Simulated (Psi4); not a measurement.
## Run report: CH7B2FSi, single-point calculation

System: CH7B2FSi, SMILES BCB[SiH2]F.
Method: MP2/def2-TZVP, RHF (Psi4 1.11).

The geometry comes from this level: PBE0-D4/def2-TZVP.

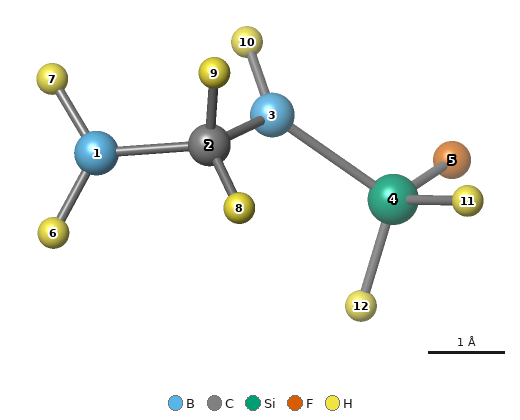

**Figure 1.** The input geometry (ball-and-stick view, seen at a tilt; atoms are numbered from 1 in the order of the input). Bond lengths as drawn: B–C 1.55 to 1.56 Å, B–H 1.20 Å, B–Si 2.01 Å, C–H 1.09 to 1.11 Å, F–Si 1.61 Å and H–Si 1.49 Å.

Input file (ch7b2fsi.py)
```python
import psi4

psi4.set_memory('1600 MB')
psi4.set_num_threads(1)
psi4.set_output_file('run.log', False)

geom = psi4.geometry("""
0 1
B     -0.096800     1.580400     1.453500
C      0.294300     0.130800     1.074300
B      0.540500     0.076900    -0.461800
Si    -0.419900    -1.308700    -1.552200
F     -0.070700    -1.264600    -3.120400
H     -1.195800     1.841100     1.848600
H      0.699900     2.462200     1.316500
H     -0.342600    -0.657200     1.476800
H      1.338400     0.021300     1.425400
H      1.303700     0.861800    -0.948600
H     -0.080300    -2.673800    -1.059300
H     -1.893800    -1.125500    -1.418800
symmetry c1
""")

psi4.set_options({
    'basis': 'def2-TZVP',
    'scf_type': 'df',
    'num_frozen_docc': 9,
    'guess': 'gwh',
})

e_tot = psi4.energy('mp2')
print('E =', round(e_tot, 9))
```

Hardware: 1 thread of AMD EPYC (Zen 5), 16 GiB of memory available, shared host.

Run as:
```bash
python ch7b2fsi.py
```

The program's output
```
h
    h
    h

    -----------------------------------------------------------------------

    Memory:     1.5 GiB
    Threads:    1
                ecpint, einsums, f̶o̶r̶t̶e̶, gauxc, gcp, g̶d̶m̶a̶, geometric, g̶p̶u̶_̶d̶f̶c̶c̶,
                i̶n̶t̶e̶g̶r̶a̶t̶o̶r̶x̶x̶, i̶p̶i̶, libefp, m̶d̶i̶, m̶p̶2̶d̶, m̶r̶c̶c̶, ooo,
                o̶p̶e̶n̶f̶e̶r̶m̶i̶o̶n̶p̶s̶i̶4̶, pcmsolver, p̶s̶i̶4̶f̶o̶c̶k̶c̶i̶, p̶s̶i̶x̶a̶s̶,
                p̶y̶e̶i̶n̶s̶u̶m̶s̶, r̶e̶s̶p̶, s̶i̶m̶i̶n̶t̶, s̶n̶s̶m̶p̶2̶,
                v̶2̶r̶d̶m̶_̶c̶a̶s̶s̶c̶f̶

   => Loading Basis Set <=

    Name: DEF2-TZVP
    Role: ORBITAL
    Keyword: BASIS

         ---------------------------------------------------------
                                   SCF
                              RHF Reference
                        1 Threads,   1525 MiB Core
         ---------------------------------------------------------

  ==> Geometry <==

    Molecular point group: c1
    Full point group: C1

    Geometry (in Angstrom), charge = 0, multiplicity = 1:

       Center              X                  Y                   Z               Mass
    ------------   -----------------  -----------------  -----------------  -----------------
         B           -0.041761105907     2.035691719346     2.319357169338    11.009305360000
         C            0.349338894093     0.586091719346     1.940157169338    12.000000000000
         B            0.595538894093     0.532191719346     0.404057169338    11.009305360000
         SI          -0.364861105907    -0.853408280654    -0.686342830662    27.976926534650
         F           -0.015661105907    -0.809308280654    -2.254542830662    18.998403162730
         H           -1.140761105907     2.296391719346     2.714457169338     1.007825032230
         H            0.754938894093     2.917491719346     2.182357169338     1.007825032230
         H           -0.287561105907    -0.201908280654     2.342657169338     1.007825032230
         H            1.393438894093     0.476591719346     2.291257169338     1.007825032230
         H            1.358738894093     1.317091719346    -0.082742830662     1.007825032230
         H           -0.025261105907    -2.218508280654    -0.193442830662     1.007825032230
         H           -1.838761105907    -0.670208280654    -0.552942830662     1.007825032230

  Running in c1 symmetry.

  Rotational constants: A =      0.41390  B =      0.04986  C =      0.04810 [cm^-1]
  Rotational constants: A =  12408.47488  B =   1494.72715  C =   1441.96096 [MHz]
  Nuclear repulsion =  188.639089375890194

  Charge       = 0
  Multiplicity = 1
  Electrons    = 46
  Nalpha       = 23
  Nbeta        = 23

  ==> Algorithm <==

  SCF Algorithm Type is DF.
  DIIS enabled.
  MOM disabled.
  Fractional occupation disabled.
  Guess Type is GWH.
  Energy threshold   = 1.00e-08
  Density threshold  = 1.00e-08
  Integral threshold = 1.00e-12

  ==> Primary Basis <==

  Basis Set: DEF2-TZVP
    Blend: DEF2-TZVP
    Number of shells: 85
    Number of basis functions: 203
    Number of Cartesian functions: 228
    Spherical Harmonics?: true
    Max angular momentum: 3

   => Loading Basis Set <=

    Name: (DEF2-TZVP AUX)
    Role: JKFIT
    Keyword: DF_BASIS_SCF

  ==> Integral Setup <==

  DFHelper Memory: AOs need 0.169 GiB; user supplied 1.118 GiB.
  SCF_SUBTYPE=INCORE selected. In-core MEM_DF algorithm will be used.
  Using in-core AOs.

  ==> MemDFJK: Density-Fitted J/K Matrices <==

    J tasked:                   Yes
    K tasked:                   Yes
    wK tasked:                   No
    Memory [MiB]:              1144
    Algorithm:                 Core
    Schwarz Cutoff:           1E-12
    Mask sparsity (%):       7.6682
    Fitting Condition:        1E-10

   => Auxiliary Basis Set <=

  Basis Set: (DEF2-TZVP AUX)
    Blend: DEF2-UNIVERSAL-JKFIT
    Number of shells: 180
    Number of basis functions: 556
    Number of Cartesian functions: 655
    Spherical Harmonics?: true
    Max angular momentum: 4

  Minimum eigenvalue in the overlap matrix is 3.6867090905E-04.
  Reciprocal condition number of the overlap matrix is 4.1846608876E-05.
    Using symmetric orthogonalization.

  ==> Pre-Iterations <==

  SCF Guess: Generalized Wolfsberg-Helmholtz applied to core Hamiltonian.

   -------------------------------------------------------
    Irrep   Nso     Nmo     Nalpha   Nbeta   Ndocc  Nsocc
   -------------------------------------------------------
     A        203     203      23      23      23       0
   -------------------------------------------------------
    Total     203     203      23      23      23       0
   -------------------------------------------------------

  ==> Iterations <==

                           Total Energy        Delta E     RMS |[F,P]|

   @DF-RHF iter   1:  -451.53506879814847   -4.51535e+02   1.01727e-01 ADIIS
   @DF-RHF iter   2:  -307.08454566340043    1.44451e+02   4.87808e-02 ADIIS/DIIS
   @DF-RHF iter   3:  -412.10665749902597   -1.05022e+02   4.56395e-02 ADIIS/DIIS
   @DF-RHF iter   4:  -473.44988714352723   -6.13432e+01   1.21834e-02 ADIIS/DIIS
   @DF-RHF iter   5:  -472.12653079876151    1.32336e+00   1.38778e-02 ADIIS/DIIS
   @DF-RHF iter   6:  -479.72572083761042   -7.59919e+00   1.63364e-03 ADIIS/DIIS
   @DF-RHF iter   7:  -479.79037688431089   -6.46560e-02   5.47576e-04 ADIIS/DIIS
   @DF-RHF iter   8:  -479.79558158543284   -5.20470e-03   1.96358e-04 ADIIS/DIIS
   @DF-RHF iter   9:  -479.79640096913840   -8.19384e-04   4.23117e-05 DIIS
   @DF-RHF iter  10:  -479.79648551147272   -8.45423e-05   1.57259e-05 DIIS
   @DF-RHF iter  11:  -479.79649892817054   -1.34167e-05   5.40983e-06 DIIS
   @DF-RHF iter  12:  -479.79650135791735   -2.42975e-06   2.10764e-06 DIIS
   @DF-RHF iter  13:  -479.79650195465894   -5.96742e-07   7.58069e-07 DIIS
   @DF-RHF iter  14:  -479.79650203523573   -8.05768e-08   2.68864e-07 DIIS
   @DF-RHF iter  15:  -479.79650204406886   -8.83313e-09   7.19111e-08 DIIS
   @DF-RHF iter  16:  -479.79650204448217   -4.13308e-10   1.40252e-08 DIIS
   @DF-RHF iter  17:  -479.79650204449661   -1.44382e-11   4.87704e-09 DIIS
  Energy and wave function converged.

  ==> Post-Iterations <==

    Orbital Energies [Eh]
    ---------------------

    Doubly Occupied:

       1A    -68.794937     2A    -26.273784     3A    -11.204336
       4A     -7.617740     5A     -7.610822     6A     -6.142002
       7A     -4.249052     8A     -4.248300     9A     -4.247906
      10A     -1.573682    11A     -0.980268    12A     -0.768091
      13A     -0.685458    14A     -0.669830    15A     -0.657185
      16A     -0.652241    17A     -0.625534    18A     -0.574409
      19A     -0.507604    20A     -0.490958    21A     -0.478172
      22A     -0.471225    23A     -0.405655

    Virtual:

      24A      0.041105    25A      0.084259    26A      0.112843
      27A      0.124059    28A      0.144001    29A      0.156338
      30A      0.174149    31A      0.181817    32A      0.189678
      33A      0.216998    34A      0.231814    35A      0.234035
      36A      0.243570    37A      0.258532    38A      0.275663
      39A      0.291658    40A      0.294678    41A      0.312309
      42A      0.318809    43A      0.320979    44A      0.332385
      45A      0.379882    46A      0.392446    47A      0.425554
      48A      0.433752    49A      0.458615    50A      0.475046
      51A      0.491259    52A      0.510157    53A      0.524750
      54A      0.528725    55A      0.551938    56A      0.578823
      57A      0.587830    58A      0.611437    59A      0.630156
      60A      0.638722    61A      0.656749    62A      0.697000
      63A      0.725786    64A      0.733005    65A      0.765490
      66A      0.774796    67A      0.800475    68A      0.826824
      69A      0.843821    70A      0.851749    71A      0.880943
      72A      0.892913    73A      0.911370    74A      0.924046
      75A      0.954697    76A      0.959861    77A      0.993836
      78A      1.012934    79A      1.066051    80A      1.089099
      81A      1.129113    82A      1.148528    83A      1.157519
      84A      1.165336    85A      1.186157    86A      1.225665
      87A      1.236263    88A      1.258521    89A      1.262644
      90A      1.283266    91A      1.295940    92A      1.322810
      93A      1.336456    94A      1.375262    95A      1.392106
      96A      1.432226    97A      1.463322    98A      1.490048
      99A      1.505571   100A      1.551298   101A      1.616319
     102A      1.623070   103A      1.653814   104A      1.730719
     105A      1.754740   106A      1.777819   107A      1.814778
     108A      1.858194   109A      1.935693   110A      1.946337
     111A      1.961882   112A      1.986811   113A      2.015014
     114A      2.022189   115A      2.051637   116A      2.057107
     117A      2.075333   118A      2.084711   119A      2.114549
     120A      2.128813   121A      2.142634   122A      2.149655
     123A      2.160236   124A      2.187967   125A      2.209211
     126A      2.229380   127A      2.252475   128A      2.268961
     129A      2.307731   130A      2.343733   131A      2.383360
     132A      2.399762   133A      2.407220   134A      2.441187
     135A      2.464994   136A      2.480297   137A      2.498947
     138A      2.538556   139A      2.573635   140A      2.606263
     141A      2.647265   142A      2.664364   143A      2.684746
     144A      2.710036   145A      2.745642   146A      2.754388
     147A      2.786127   148A      2.794123   149A      2.838103
     150A      2.879394   151A      2.891486   152A      2.928388
     153A      2.944332   154A      2.979660   155A      3.050643
     156A      3.083271   157A      3.101164   158A      3.155028
     159A      3.183081   160A      3.253116   161A      3.257919
     162A      3.279558   163A      3.308799   164A      3.351921
     165A      3.389712   166A      3.571313   167A      3.665143
     168A      3.702810   169A      3.807519   170A      3.812191
     171A      3.857421   172A      3.942491   173A      3.996080
     174A      4.019694   175A      4.123033   176A      4.158730
     177A      4.179738   178A      4.200133   179A      4.254775
     180A      4.312340   181A      4.518381   182A      4.716400
     183A      4.800687   184A      6.726929   185A      6.848659
     186A      6.954957   187A      7.411926   188A      7.413759
     189A      7.429231   190A      7.431135   191A      7.466789
     192A      7.495165   193A      7.761968   194A      8.952045
     195A      8.957187   196A      9.202206   197A      9.226974
     198A      9.387524   199A     11.885975   200A     15.401586
     201A     15.575750   202A     23.522465   203A     58.765258

    Final Occupation by Irrep:
              A
    DOCC [    23 ]
    NA   [    23 ]
    NB   [    23 ]

  @DF-RHF Final Energy:  -479.79650204449661

   => Energetics <=

    Nuclear Repulsion Energy =            188.6390893758901939
    One-Electron Energy =               -1037.0127968989095280
    Two-Electron Energy =                 368.5772054785227283
    Total Energy =                       -479.7965020444966058

Computation Completed

Properties will be evaluated at   0.000000,   0.000000,   0.000000 [a0]

Properties computed using the SCF density matrix

 Multipole Moments:

 ------------------------------------------------------------------------------------
     Multipole            Electronic (a.u.)      Nuclear  (a.u.)        Total (a.u.)
 ------------------------------------------------------------------------------------

 L = 1.  Multiply by 2.5417464519 to convert [e a0] to [Debye]
 Dipole X            :          0.4642776           -0.3199512            0.1443264
 Dipole Y            :         -1.9416017            1.9679969            0.0263952
 Dipole Z            :         -6.8634737            7.6721554            0.8086817
 Magnitude           :                                                    0.8218838

 ------------------------------------------------------------------------------------

	total time  =          4 seconds =       0.07 minutes

  //>>>>>>>>>>>>>>>>>>>>>>>>>>>>>>>>>>>//
  //               DFMP2               //
  //<<<<<<<<<<<<<<<<<<<<<<<<<<<<<<<<<<<//

   => Loading Basis Set <=

    Name: (DEF2-TZVP AUX)
    Role: RIFIT
    Keyword: DF_BASIS_MP2

	 --------------------------------------------------------
	                          DF-MP2
	      2nd-Order Density-Fitted Moller-Plesset Theory
	              RMP2 Wavefunction,   1 Threads

	 --------------------------------------------------------

   => Auxiliary Basis Set <=

  Basis Set: (DEF2-TZVP AUX)
    Blend: DEF2-TZVP-RI
    Number of shells: 166
    Number of basis functions: 522
    Number of Cartesian functions: 638
    Spherical Harmonics?: true
    Max angular momentum: 4

	 --------------------------------------------------------
	                 NBF =   203, NAUX =   522
	 --------------------------------------------------------
	   CLASS    FOCC     OCC    AOCC    AVIR     VIR    FVIR
	   PAIRS       9      23      14     180     180       0
	 --------------------------------------------------------

	-----------------------------------------------------------
	 ==================> DF-MP2 Energies <====================
	-----------------------------------------------------------
	 Reference Energy          =    -479.7965020444966058 [Eh]
	 Singles Energy            =      -0.0000000000000000 [Eh]
	 Same-Spin Energy          =      -0.1563521667121392 [Eh]
	 Opposite-Spin Energy      =      -0.5664964288789133 [Eh]
	 Correlation Energy        =      -0.7228485955910525 [Eh]
	 Total Energy              =    -480.5193506400876799 [Eh]
	-----------------------------------------------------------
	 ================> DF-SCS-MP2 Energies <==================
	-----------------------------------------------------------
	 SCS Same-Spin Scale       =       0.3333333333333333 [-]
	 SCS Opposite-Spin Scale   =       1.2000000000000000 [-]
	 SCS Same-Spin Energy      =      -0.0521173889040464 [Eh]
	 SCS Opposite-Spin Energy  =      -0.6797957146546959 [Eh]
	 SCS Correlation Energy    =      -0.7319131035587423 [Eh]
	 SCS Total Energy          =    -480.5284151480553305 [Eh]
	-----------------------------------------------------------

	total time  =          0 seconds =       0.00 minutes
```

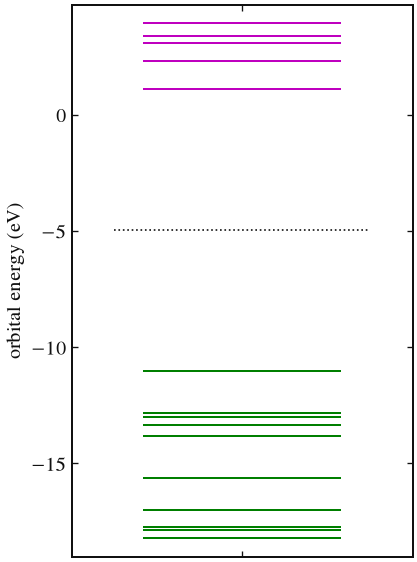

**Figure 2.** Orbital energies near the frontier (SCF reference); the dotted line parts filled from empty levels, and levels within 0.02 eV of each other stand side by side. Highest filled −11.04 eV, lowest empty 1.12 eV, 12.16 eV apart.

Summary

| quantity | value |
| --- | --- |
| outcome | converged |
| total energy | −480.519351 hartree |
| SCF energy | −479.796502 hartree |
| MP2 energy | −480.519351 hartree |
| correlation energy | −0.722849 hartree |
| basis functions | 203 |
| HOMO of the SCF reference | −11.04 eV |
| LUMO of the SCF reference | 1.12 eV |
| wall time | 5.4 s |
| peak memory | 0.4 GiB |
